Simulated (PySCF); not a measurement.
Molecule: C₂H₃F₃, SMILES CC(F)(F)F.

Simulated rotational absorption lines between 75 and 110 GHz at 8 K: rigid rotor with the equilibrium constants and dipole of one optimised conformer (PBE0-D3(BJ)/def2-SVP, PySCF 2.14.0), commonest isotopes; no centrifugal distortion, hyperfine structure, internal rotation or nuclear-spin weights; lines within 1 MHz of each other are summed.

What are the rotational constants, and what kind of rotor is it?

Answer. Rotational constants A, B, C = 5.528, 5.222, 5.222 GHz; Ray's κ = −1.00, a prolate symmetric top.

Which dipole components drive the lines?

Answer.
|μa|, |μb|, |μc| = 2.17, 0.01, 0.02 D; a-type lines carry 100 % of the intensity in this range.

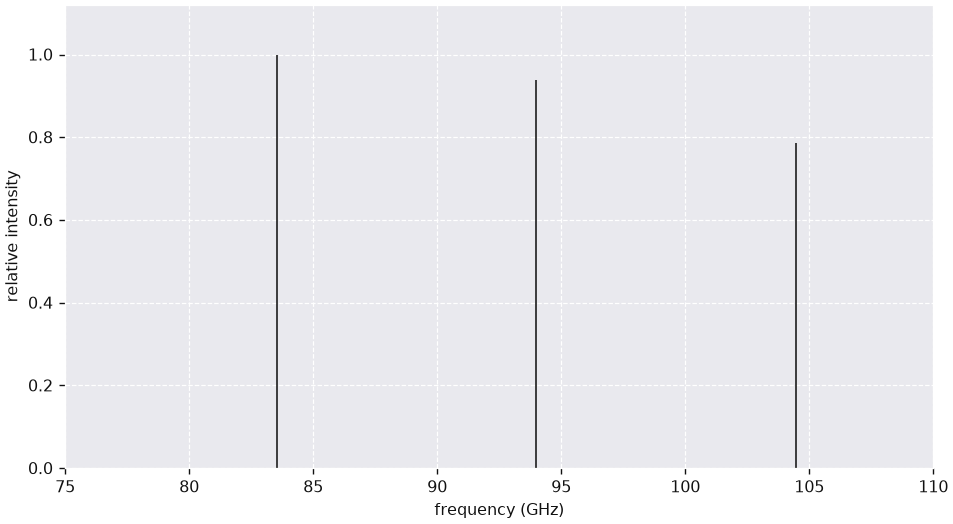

Caveats: coarse grid, loose stop and no frequency check, small forces are noise and the end may be a saddle.

Run time: the PBE0-D3(BJ)/def2-SVP geometry optimisation behind this (8 atoms in its input) took 18 s of wall time on one thread of Arm Neoverse V1, with a peak memory of 0.36 GiB. The host was shared, so the time is rough.
